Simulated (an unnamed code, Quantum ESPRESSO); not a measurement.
# ZnSe (111), zinc blende: biaxial strain and the free axis

A thin film takes the in-plane lattice of its substrate and is free along the normal. How do the free axis and the stress follow the misfit? The strained cell has c along the film normal; unstrained it is a = 3.9801 Å, b = 3.9801 Å, c = 9.7492 Å, α = 90.00°, β = 90.00°, γ = 120.00°, with 6 atoms.

Calculated with Quantum ESPRESSO 7.5, PBEsol, GBRV 1.5 ultrasoft potentials, cutoff 680 eV, Fermi–Dirac smearing 0.02 eV, k-mesh 8×8×3, no spin polarisation, no spin-orbit coupling.

Relaxed positions at 0 %:

```csv
atom,x,y,z
Se,0.0000,0.0000,0.7500
Se,0.3333,0.6667,0.0833
Se,0.6667,0.3333,0.4167
Zn,0.0000,0.0000,0.0000
Zn,0.3333,0.6667,0.3333
Zn,0.6667,0.3333,0.6667
```

| ε∥ (%) | a (Å) | c (Å) | ε⊥ (%) | σ (GPa, tension positive) |
| --- | --- | --- | --- | --- |
| −3 | 3.8607 | 9.9509 | 2.070 | −4.31 |
| −2 | 3.9005 | 9.8821 | 1.364 | −2.80 |
| 0 | 3.9801 | 9.7487 | −0.005 | −0.01 |
| 1 | 4.0199 | 9.6856 | −0.652 | 1.28 |
| 2 | 4.0597 | 9.6227 | −1.298 | 2.47 |
| 3 | 4.0995 | 9.5622 | −1.917 | 3.60 |

**Question.** Fit both responses and give the free strain and the stress at −1 %, a row left out above.

Least squares with y = y0 + y1 ε + y2 ε² (ε in %) gives ε⊥ = −0.001 + (−0.6646) ε + (0.0086) ε² and σ = −0.01 + (1.318) ε + (−0.039) ε² GPa. The linear terms put the ratio of free to applied strain at −0.665 and the biaxial modulus at 132 GPa.

At −1 % the free strain comes out as 0.672 %. The run itself gives 0.668 %, so the estimate misses by 0.004 %; the fitted rows themselves lie up to 0.005 % off the law.

The stress comes out as −1.36 GPa. The run itself gives −1.37 GPa, so the estimate misses by 0.01 GPa, a rounding's worth.

The negative ε² term means that the crystal stiffens in compression and softens in tension.

The same fit over all rows at other levels or in other programs gives the strain ratio = −0.654 with PBEsol (unnamed code).

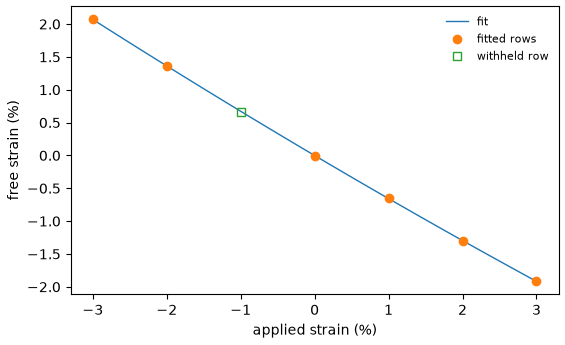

The fitted law, the rows behind it and the withheld row.

Measured cost of this study's runs, whether or not they are used above (PBEsol, ZnSe), on shared hosts:

| program | run | atoms | k-mesh | cutoff | hardware | runs | wall time |
| --- | --- | --- | --- | --- | --- | --- | --- |
| unnamed code | cell relaxation | 2 | 9×9×9 | 600 eV | 4 threads of Arm Neoverse V2 | 1 | 4.4 s |
| unnamed code | cell relaxation and bands | 6 | 8×8×3 | 600 eV | 4 threads of Arm Neoverse V2 | 7 | 26 to 44 s each |

[Logs are printed without paths, hosts, clocks, repeated set-up lines and the standing remarks that a program may print on its own settings, such as how far it seeks lower states.]
